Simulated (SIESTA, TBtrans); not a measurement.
# Green-function transport: 9 layers of LiF(001) between Fe (100) leads (relaxed at zero bias, lead layers held), part 2 of 4

Aim: how much does the transmission of 9 layers of LiF(001) between Fe (100) leads (relaxed at zero bias, lead layers held) hang on the level of theory, and what does each level cost? The current runs along the third cell vector; the first and last atoms are layers of the leads.

SIESTA 5.4.2 and TBtrans 5.4.2; PBE, numerical atomic orbitals (DZP), PseudoDojo norm-conserving files converted to PSML; other levels are named step by step (the session's first sound run).

So far. Step 2 (Relaxing the channel): The path lists 14 of the run's 15 geometries; the energy of the last one is missing from the table. From the first geometry to the last the energy changes by -0.105 eV.

## 3. The electrode

This step: PBE, numerical atomic orbitals (DZP), PseudoDojo norm-conserving files converted to PSML; periodic bulk run (SIESTA 5.4.2).

System of this step: principal layer of the lead. The cell holds 6 atoms: 6 Fe. Cell: a = 2.866 Å, b = 2.866 Å, c = 8.598 Å, α = 90.0°, β = 90.0°, γ = 90.0°. The structure's axis is c.

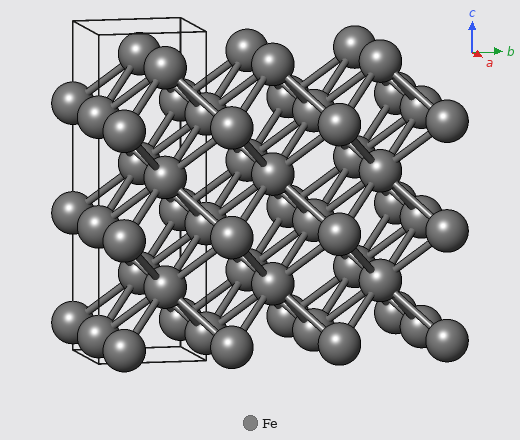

The cell of this step (iron grey). 2×3×1 cells are drawn. Some periodic images of atoms are drawn too.

The half-infinite leads enter through self-energies, which come from the Hamiltonian of one bulk principal layer. This run also gives the lead's Fermi level, to which the junction is matched.

File ELEC.fdf:

```
SystemLabel ELEC
NumberOfAtoms 6
NumberOfSpecies 3
%block ChemicalSpeciesLabel
  1 26 Fe
  2 9 F
  3 3 Li
%endblock ChemicalSpeciesLabel
LatticeConstant 1.0 Ang
%block LatticeVectors
  2.866000 0.000000 0.000000
  0.000000 2.866000 0.000000
  0.000000 0.000000 8.598000
%endblock LatticeVectors
AtomicCoordinatesFormat Ang
%block AtomicCoordinatesAndAtomicSpecies
  0.000000 0.000000 0.716500 1
  1.433000 1.433000 2.149500 1
  0.000000 0.000000 3.582500 1
  1.433000 1.433000 5.015500 1
  0.000000 0.000000 6.448500 1
  1.433000 1.433000 7.881500 1
%endblock AtomicCoordinatesAndAtomicSpecies
%block DM.InitSpin
  1 2.60
  2 2.60
  3 2.60
  4 2.60
  5 2.60
  6 2.60
%endblock DM.InitSpin
XC.Functional GGA
XC.Authors PBE
PAO.BasisSize DZP
PAO.EnergyShift 0.01 Ry
PAO.SplitNorm 0.15
Mesh.Cutoff 300 Ry
ElectronicTemperature 300 K
Spin polarized
MaxSCFIterations 200
SCF.MustConverge true
SCF.DM.Tolerance 0.0001
SCF.H.Tolerance 0.001 eV
SCF.Mixer.Method Pulay
SCF.Mixer.Weight 0.05
SCF.Mixer.History 10
WriteMullikenPop 1
PAO.Polarization.NonPerturbative true
%block kgrid.MonkhorstPack
  10 0 0 0.0
  0 10 0 0.0
  0 0 12 0.0
%endblock kgrid.MonkhorstPack
Diag.ParallelOverK true
TS.HS.Save true
TS.DE.Save true
```

Run with:

```console
$ OMP_NUM_THREADS=1 mpirun -n 4 siesta ELEC.fdf > periodic.lead.out
```

What it wrote:

```text
[set-up: chosen lines alone; mixer, timer, moment and ruler lines and repeats of a warning are left out throughout]
                           *  WELCOME TO SIESTA  *
reinit: Reading from file ELEC.fdf
reinit: System Label: ELEC
Semicore shell(s) with  8 electrons included in the valence for Fe
Semicore shell(s) with  2 electrons included in the valence for Li
%block PAO.Basis                 # Define Basis set
# WARNING: This information might be incomplete!
Fe                    5                    # Species label, number of l-shells
 n=3   0   1                         # n, l, Nzeta
   2.379
   1.000
 n=4   0   2                         # n, l, Nzeta
   6.575      4.796
   1.000      1.000
 n=3   1   1                         # n, l, Nzeta
   2.635
   1.000
 n=4   1   1                         # n, l, Nzeta
   6.575
   1.000
 n=3   2   2                         # n, l, Nzeta
   4.098      2.575
   1.000      1.000
F                     3                    # Species label, number of l-shells
 n=2   0   2                         # n, l, Nzeta
   3.215      2.050
   1.000      1.000
 n=2   1   2                         # n, l, Nzeta
   3.929      2.489
   1.000      1.000
 n=3   2   1                         # n, l, Nzeta
   3.929
   1.000
Li                    3                    # Species label, number of l-shells
 n=1   0   1                         # n, l, Nzeta
   2.447
   1.000
 n=2   0   2                         # n, l, Nzeta
   8.986      6.783
   1.000      1.000
 n=2   1   1                         # n, l, Nzeta
   8.986
   1.000
%endblock PAO.Basis
siesta: System type = bulk
initatomlists: Number of atoms, orbitals, and projectors:      6   114   108
redata: Spin configuration                          = collinear
redata: Mesh Cutoff                                 =   300.0000 Ry
redata: Max. number of SCF Iter                     =      200
Total number of electrons:    96.000000
siesta: k-grid: Number of k-points = 660
Attempting to read DM from file... Failed...
InitMesh: MESH = 30 x 30 x 90 = 81000
InitMesh: Mesh cutoff (required, used) =   300.000   302.825 Ry
[...]
iscf     Eharris(eV)        E_KS(eV)     FreeEng(eV)     dDmax    Ef(eV) dHmax(eV)
   scf:    1   -20384.439276   -20439.300187   -20439.312542  0.503140 -2.229971 11.610134
   scf:    2   -20448.750125   -20444.147119   -20444.159632  0.052121 -2.601901  9.963313
   scf:    3   -20460.301363   -20457.671010   -20457.684795  0.238227 -4.824219  0.801368
   scf:    4   -20457.509222   -20457.707218   -20457.721883  0.027337 -4.545935  0.883106
   scf:    5   -20457.963478   -20457.827709   -20457.842442  0.042380 -4.647630  0.318822
   scf:    6   -20457.861639   -20457.850299   -20457.864576  0.012414 -4.702150  0.055237
   scf:    7   -20457.850331   -20457.850341   -20457.864678  0.005754 -4.699679  0.095560
   scf:    8   -20457.852813   -20457.852244   -20457.866356  0.002879 -4.721017  0.009526
   scf:    9   -20457.852240   -20457.852243   -20457.866347  0.000133 -4.721020  0.012301
   scf:   10   -20457.852248   -20457.852246   -20457.866355  0.000069 -4.720257  0.008925
   scf:   11   -20457.852228   -20457.852238   -20457.866336  0.000127 -4.721293  0.014539
   scf:   12   -20457.852218   -20457.852240   -20457.866365  0.000355 -4.717831  0.001403
mix: Pulay -- inversion failed, > SVD [rank/size] 7 / 9
   scf:   13   -20457.852245   -20457.852243   -20457.866366  0.000043 -4.718296  0.000627
SCF Convergence by DM+H criterion
max |DM_out - DM_in|         :     0.0000426750
max |H_out - H_in|      (eV) :     0.0006269753
SCF cycle converged after 13 iterations
[...]
siesta: E_KS(eV) =           -20457.8522
[...]
Max    0.000000    constrained
[...]
siesta: Final energy (eV):
siesta:  Band Struct. =   -3488.496891
siesta:       Kinetic =    9406.327600
siesta:       Hartree =    5103.891426
siesta:         Edftu =       0.000000
siesta:       Eso     =       0.000000
siesta:    Ext. field =       0.000000
siesta:         Exch. =   -2746.006123
siesta:         Corr. =    -157.134957
siesta:     Bulk bias =       0.000000
siesta:   Exch.-corr. =   -2903.141080
siesta:  Ion-electron =  -20188.304039
siesta:       Ion-ion =  -11876.626150
siesta:       Ekinion =       0.000000
siesta: D3 dispersion =       0.000000
siesta:         Total =  -20457.852243
siesta:         Fermi =      -4.718296
[...]
WARNING: BASIS_ENTHALPY and BASIS_HARRIS_ENTHALPY files are deprecated. They will be removed in future releases.
[...]
Mulliken Atomic Populations:
Atom #   charge [q] valence [e]      Sz [e]  Species
     1     0.000000   16.000000    2.310382  Fe
     2     0.000000   16.000000    2.310382  Fe
     3     0.000000   16.000000    2.310382  Fe
     4    -0.000000   16.000000    2.310382  Fe
     5    -0.000000   16.000000    2.310382  Fe
     6    -0.000000   16.000000    2.310382  Fe
-------------------------------------------
 Total     0.000000               13.862290
[...]
Job completed
Job completed
```

Run time: 48 s. Hardware: 4 MPI ranks of Arm Neoverse V2, shared host; peak memory 0.77 GiB.

Numbers from this step:

```yaml
free_energy: -20457.8664 eV
fermi_energy: -4.718 eV
orbitals: 114
largest_coupling_past_the_next_principal_layer: 0 eV
```

Mulliken moment by atom:

| atom | Mulliken moment (μB) |
| --- | --- |
| Fe1 | 2.31 |
| Fe2 | 2.31 |
| Fe3 | 2.31 |
| Fe4 | 2.31 |
| Fe5 | 2.31 |
| Fe6 | 2.31 |

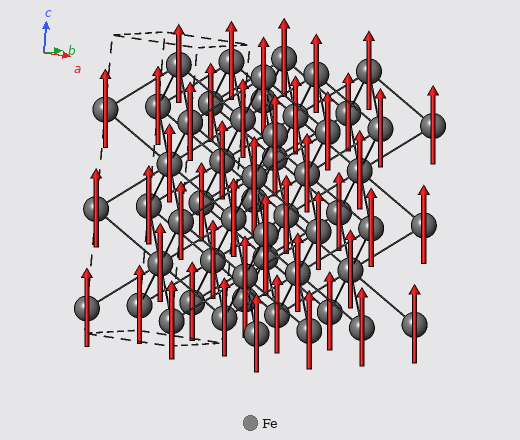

Mulliken moment as arrows, the longest 2.31 μB. Up and down stand for the sign. Arrows give size and sign along the axis of quantisation, drawn up and down the page. 2×3×1 cells are drawn. Some periodic images of atoms are drawn too.

SIESTA lists orbital radii in bohr. The longest on the lead's atoms, 6.58 bohr, is 3.48 Å, so two such orbitals overlap up to 6.96 Å; the nearest atoms of layers two apart are 10.23 Å apart. The projectors of the pseudopotentials let the Hamiltonian reach a little farther than the overlap.

The open system couples each principal layer to its neighbours alone. The stored Hamiltonian has no element past the next layer.

## 4. Self-consistent junction, 0 V, case PBE, DZP, periodic

This step: PBE, numerical atomic orbitals (DZP), PseudoDojo norm-conserving files converted to PSML; periodic run of the junction (SIESTA 5.4.2).

System of this step: 9 layers of LiF(001) between Fe (100) leads as built, then relaxed. The cell holds 35 atoms: 17 Fe, 9 F and 9 Li. Cell: a = 2.866 Å, b = 2.866 Å, c = 43.748 Å, α = 90.0°, β = 90.0°, γ = 90.0°. Regions: left electrode layer, 6 atoms (6 Fe); scattering region, 23 atoms (5 Fe, 9 F and 9 Li); right electrode layer, 6 atoms (6 Fe). The structure's axis is c.

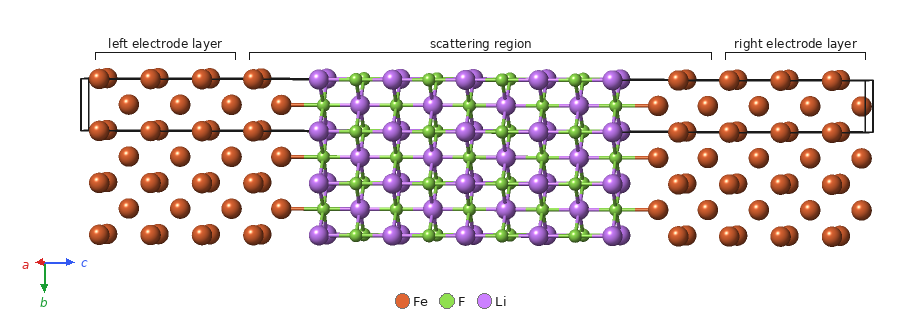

The cell of this step (iron orange, fluorine green, lithium purple). 1×3×1 cells are drawn. Some periodic images of atoms are drawn too.

The junction runs as a periodic cell, and its Hamiltonian is saved for the transmission.

File DEV.fdf:

```
SystemLabel DEV
NumberOfAtoms 35
NumberOfSpecies 3
%block ChemicalSpeciesLabel
  1 26 Fe
  2 9 F
  3 3 Li
%endblock ChemicalSpeciesLabel
LatticeConstant 1.0 Ang
%block LatticeVectors
  2.866000 0.000000 0.000000
  0.000000 2.866000 0.000000
  0.000000 0.000000 43.748000
%endblock LatticeVectors
AtomicCoordinatesFormat Ang
%block AtomicCoordinatesAndAtomicSpecies
  0.000000 0.000000 0.716500 1
  1.433000 1.433000 2.149500 1
  0.000000 0.000000 3.582500 1
  1.433000 1.433000 5.015500 1
  0.000000 0.000000 6.448500 1
  1.433000 1.433000 7.881500 1
  -0.000000 -0.000000 9.316287 1
  1.433000 1.433000 10.657675 1
  1.433000 1.433000 13.012910 2
  0.000000 0.000001 12.972221 3
  -0.000000 -0.000000 15.041755 2
  1.433000 1.433000 15.049745 3
  1.433000 1.433000 17.080599 2
  -0.000000 -0.000000 17.080433 3
  -0.000000 0.000000 19.117061 2
  1.433000 1.433000 19.118040 3
  1.433000 1.433000 21.155748 2
  -0.000000 -0.000000 21.156438 3
  0.000000 -0.000000 23.195512 2
  1.433000 1.433000 23.195550 3
  1.433000 1.433000 25.234436 2
  0.000000 0.000000 25.235252 3
  0.000000 -0.000000 27.275952 2
  1.433000 1.433000 27.269770 3
  1.433000 1.433000 29.315545 2
  -0.000000 -0.000000 29.351645 3
  1.433000 1.433000 31.681210 1
  -0.000000 -0.000000 33.026403 1
  1.433000 1.433000 34.454922 1
  0.000000 0.000000 35.866500 1
  1.433000 1.433000 37.299500 1
  0.000000 0.000000 38.732500 1
  1.433000 1.433000 40.165500 1
  0.000000 0.000000 41.598500 1
  1.433000 1.433000 43.031500 1
%endblock AtomicCoordinatesAndAtomicSpecies
%block DM.InitSpin
  1 2.60
  2 2.60
  3 2.60
  4 2.60
  5 2.60
  6 2.60
  7 2.60
  8 2.60
  27 2.60
  28 2.60
  29 2.60
  30 2.60
  31 2.60
  32 2.60
  33 2.60
  34 2.60
  35 2.60
%endblock DM.InitSpin
XC.Functional GGA
XC.Authors PBE
PAO.BasisSize DZP
PAO.EnergyShift 0.01 Ry
PAO.SplitNorm 0.15
Mesh.Cutoff 300 Ry
ElectronicTemperature 300 K
Spin polarized
MaxSCFIterations 200
SCF.MustConverge true
SCF.DM.Tolerance 0.0001
SCF.H.Tolerance 0.001 eV
SCF.Mixer.Method Pulay
SCF.Mixer.Weight 0.05
SCF.Mixer.History 10
WriteMullikenPop 1
PAO.Polarization.NonPerturbative true
%block kgrid.MonkhorstPack
  10 0 0 0.0
  0 10 0 0.0
  0 0 2 0.0
%endblock kgrid.MonkhorstPack
%block TS.Elecs
  Left
  Right
%endblock TS.Elecs
%block TS.Elec.Left
  HS ELEC.TSHS
  DM-init bulk
  chemical-potential Left
  semi-inf-direction -A3
  electrode-position 1
  bulk true
  Eta 0.0001 eV
  Out-of-core false
  tbt.Out-of-core false
%endblock TS.Elec.Left
%block TS.Elec.Right
  HS ELEC.TSHS
  DM-init bulk
  chemical-potential Right
  semi-inf-direction +A3
  electrode-position end -1
  bulk true
  Eta 0.0001 eV
  Out-of-core false
  tbt.Out-of-core false
%endblock TS.Elec.Right
%block TS.ChemPots
  Left
  Right
%endblock TS.ChemPots
%block TS.ChemPot.Left
  mu V/2
  contour.eq
    begin
      C-Left
      T-Left
    end
%endblock TS.ChemPot.Left
%block TS.Contour.C-Left
  part circle
  from -110.0 eV + V/2 to -10 kT + V/2
  points 40
  method g-legendre
%endblock TS.Contour.C-Left
%block TS.Contour.T-Left
  part tail
  from prev to inf
  points 10
  method g-fermi
%endblock TS.Contour.T-Left
%block TS.ChemPot.Right
  mu -V/2
  contour.eq
    begin
      C-Right
      T-Right
    end
%endblock TS.ChemPot.Right
%block TS.Contour.C-Right
  part circle
  from -110.0 eV - V/2 to -10 kT - V/2
  points 40
  method g-legendre
%endblock TS.Contour.C-Right
%block TS.Contour.T-Right
  part tail
  from prev to inf
  points 10
  method g-fermi
%endblock TS.Contour.T-Right
TS.Elecs.Neglect.Principal true
TS.Contours.Eq.Pole 2.5 eV
%block TS.Contours.nEq
  neq
%endblock TS.Contours.nEq
%block TS.Contour.nEq.neq
  part line
  from -|V|/2 - 5 kT to |V|/2 + 5 kT
  delta 0.02 eV
  method mid-rule
%endblock TS.Contour.nEq.neq
Diag.ParallelOverK true
SaveElectrostaticPotential true
DM.UseSaveDM true
SolutionMethod diagon
TS.HS.Save true
```

Run with:

```console
$ OMP_NUM_THREADS=1 mpirun -n 4 siesta DEV.fdf > periodic.scf0.out
```

What it wrote:

```text
[set-up: chosen lines alone; mixer, timer, moment and ruler lines and repeats of a warning are left out throughout]
                           *  WELCOME TO SIESTA  *
reinit: Reading from file DEV.fdf
reinit: System Label: DEV
Semicore shell(s) with  8 electrons included in the valence for Fe
Semicore shell(s) with  2 electrons included in the valence for Li
# WARNING: This information might be incomplete!
siesta: System type = bulk
initatomlists: Number of atoms, orbitals, and projectors:     35   494   495
redata: Spin configuration                          = collinear
redata: Mesh Cutoff                                 =   300.0000 Ry
redata: Max. number of SCF Iter                     =      200
Total number of electrons:   362.000000
siesta: k-grid: Number of k-points = 116
Attempting to read DM from file... Failed...
InitMesh: MESH = 30 x 30 x 480 = 432000
InitMesh: Mesh cutoff (required, used) =   300.000   302.825 Ry
[...]
iscf     Eharris(eV)        E_KS(eV)     FreeEng(eV)     dDmax    Ef(eV) dHmax(eV)
   scf:    1   -64722.681343   -65455.793068   -65455.843319  0.524227 -2.366405163.216703
   scf:    2    24357.127948   -37108.631473   -37108.700735  0.947949 -6.191515**********
   scf:    3       30.663475   -54549.957332   -54550.018644  1.139195 -3.198772**********
   scf:    4   -66892.642341   -65512.452211   -65512.501053  0.887024 -3.530758165.943077
   scf:    5   -65224.356904   -65529.537639   -65529.584159  0.265359 -3.560168173.929842
   scf:    6   -65763.342782   -65746.269697   -65746.314775  0.359203 -3.642098 42.617604
   scf:    7   -65674.777168   -65730.180802   -65730.225568  0.214591 -3.928470 59.599994
   scf:    8   -65775.404379   -65768.878762   -65768.924183  0.172001 -4.050610 27.453743
   scf:    9   -65787.643879   -65780.868290   -65780.907150  0.059678 -4.443963  9.763635
   scf:   10   -65789.591296   -65788.691637   -65788.730127  0.086870 -5.126437 14.476509
   scf:   11   -65790.199318   -65789.717650   -65789.755932  0.018125 -5.246459 13.121987
   scf:   12   -65789.653537   -65789.768549   -65789.805832  0.016474 -5.194890 12.105657
   scf:   13   -65785.666380   -65790.492810   -65790.535943  0.042031 -5.425206 10.837367
   scf:   14   -65790.558627   -65790.534036   -65790.577033  0.003117 -5.438395 10.469102
   scf:   15   -65791.476081   -65791.058634   -65791.100600  0.006429 -5.443642  7.066717
   scf:   16   -65791.996410   -65791.682622   -65791.722381  0.024678 -5.497751  3.960177
   scf:   17   -65791.899974   -65791.829460   -65791.867770  0.014538 -5.582836  1.216918
   scf:   18   -65791.848105   -65791.841675   -65791.879577  0.001662 -5.602636  0.586477
   scf:   19   -65791.848549   -65791.849025   -65791.886459  0.001732 -5.600350  0.361374
   scf:   20   -65791.851425   -65791.850789   -65791.888085  0.001210 -5.607509  0.319078
   scf:   21   -65791.854809   -65791.853057   -65791.890231  0.000960 -5.608158  0.330450
   scf:   22   -65791.857285   -65791.856170   -65791.893153  0.001601 -5.609159  0.217795
   scf:   23   -65791.859114   -65791.857791   -65791.894634  0.000748 -5.609042  0.115318
   scf:   24   -65791.858820   -65791.858649   -65791.895341  0.000667 -5.607119  0.155692
   scf:   25   -65791.859405   -65791.859049   -65791.895668  0.000396 -5.605781  0.123004
   scf:   26   -65791.859695   -65791.859384   -65791.895918  0.000311 -5.603967  0.121765
   scf:   27   -65791.860357   -65791.859882   -65791.896297  0.000467 -5.604518  0.079680
   scf:   28   -65791.861377   -65791.860636   -65791.896831  0.000961 -5.602636  0.053745
   scf:   29   -65791.860997   -65791.860817   -65791.896953  0.000207 -5.602855  0.036989
   scf:   30   -65791.862922   -65791.861825   -65791.897528  0.001525 -5.600681  0.026448
   scf:   31   -65791.862236   -65791.862032   -65791.897635  0.000470 -5.600638  0.015662
   scf:   32   -65791.862293   -65791.862162   -65791.897687  0.000266 -5.600057  0.014304
   scf:   33   -65791.862620   -65791.862387   -65791.897771  0.000629 -5.598914  0.017013
   scf:   34   -65791.862374   -65791.862381   -65791.897774  0.000096 -5.599297  0.005067
   scf:   35   -65791.862432   -65791.862407   -65791.897781  0.000094 -5.599287  0.005902
   scf:   36   -65791.862481   -65791.862444   -65791.897791  0.000092 -5.599273  0.004261
   scf:   37   -65791.862508   -65791.862476   -65791.897799  0.000106 -5.599341  0.005838
   scf:   38   -65791.862506   -65791.862491   -65791.897803  0.000075 -5.599431  0.002722
   scf:   39   -65791.862513   -65791.862502   -65791.897806  0.000038 -5.599462  0.003175
   scf:   40   -65791.862539   -65791.862520   -65791.897811  0.000077 -5.599443  0.003161
   scf:   41   -65791.862512   -65791.862516   -65791.897811  0.000026 -5.599431  0.003416
   scf:   42   -65791.862577   -65791.862546   -65791.897820  0.000175 -5.599386  0.003645
   scf:   43   -65791.862569   -65791.862557   -65791.897821  0.000031 -5.599353  0.003029
   scf:   44   -65791.862566   -65791.862561   -65791.897823  0.000035 -5.599312  0.001908
   scf:   45   -65791.862618   -65791.862589   -65791.897827  0.000099 -5.599227  0.002449
   scf:   46   -65791.862608   -65791.862599   -65791.897829  0.000087 -5.599298  0.002482
   scf:   47   -65791.862606   -65791.862602   -65791.897829  0.000033 -5.599272  0.002628
   scf:   48   -65791.862624   -65791.862613   -65791.897830  0.000039 -5.599246  0.001096
   scf:   49   -65791.862649   -65791.862631   -65791.897831  0.000070 -5.599162  0.001944
   scf:   50   -65791.862637   -65791.862634   -65791.897831  0.000024 -5.599174  0.000714
SCF Convergence by DM+H criterion
max |DM_out - DM_in|         :     0.0000244741
max |H_out - H_in|      (eV) :     0.0007139211
SCF cycle converged after 50 iterations
[...]
siesta: E_KS(eV) =           -65791.8626
[...]
Max    0.294324    constrained
[...]
siesta: Final energy (eV):
siesta:  Band Struct. =  -12292.294705
siesta:       Kinetic =   31954.546003
siesta:       Hartree =  206799.835274
siesta:         Edftu =       0.000000
siesta:       Eso     =       0.000000
siesta:    Ext. field =       0.000000
siesta:         Exch. =   -9472.849108
siesta:         Corr. =    -542.214980
siesta:     Bulk bias =       0.000000
siesta:   Exch.-corr. =  -10015.064088
siesta:  Ion-electron = -447513.246761
siesta:       Ion-ion =  152982.066938
siesta:       Ekinion =       0.000000
siesta: D3 dispersion =       0.000000
siesta:         Total =  -65791.862634
siesta:         Fermi =      -5.599174
[...]
WARNING: BASIS_ENTHALPY and BASIS_HARRIS_ENTHALPY files are deprecated. They will be removed in future releases.
[...]
Job completed
Job completed
```

Run time: 20 min. Hardware: 4 MPI ranks; peak memory 1.4 GiB.

This step gave:

```
free energy  : -65791.8978 eV
Fermi energy : -5.599 eV
orbitals     : 494
```

Mulliken moment by element, in μB:

```csv
element,atoms,mean,spread (r.m.s.),least,largest
Fe,17,2.46,0.24,2.31,3.11
F,9,0.01,0.01,0.00,0.02
Li,9,-0.01,0.02,-0.04,0.01
```

The atoms farthest from the mean of their element:

```
atom        x, y, z (Å)  Mulliken moment (μB)
Fe27  1.43, 1.43, 31.68                  3.11
 Fe8  1.43, 1.43, 10.66                  3.11
Fe35  1.43, 1.43, 43.03                  2.31
 Fe1   0.00, 0.00, 0.72                  2.32
Fe34  0.00, 0.00, 41.60                  2.32
 Fe2   1.43, 1.43, 2.15                  2.32
Fe33  1.43, 1.43, 40.17                  2.33
Fe32  0.00, 0.00, 38.73                  2.34
```

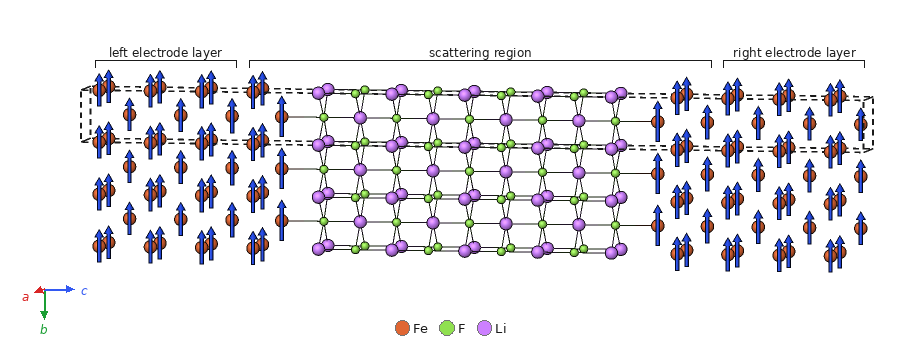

Mulliken moment as arrows, the longest 3.11 μB. Up and down stand for the sign. Arrows give size and sign along the axis of quantisation, drawn up and down the page. 1×3×1 cells are drawn. Some periodic images of atoms are drawn too.

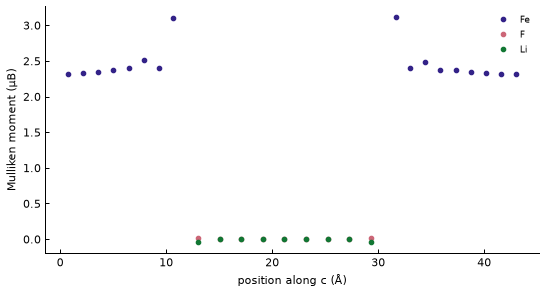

Mulliken moment along the cell.

This run is periodic; the leads' self-energies come in only at the next step.

(Part 2 of 4 ends here.)

[Logs are printed without paths, hosts, clocks, repeated set-up lines and the standing remarks that a program may print on its own settings, such as how far it seeks lower states.]

[Hosts, paths, dates, database ids (printed as entryN), source tags and the programs' standing remarks are cut or masked in the printed files.]

[The hand estimate by Mott's formula is printed only where it lies within 25 % of the full integral.]
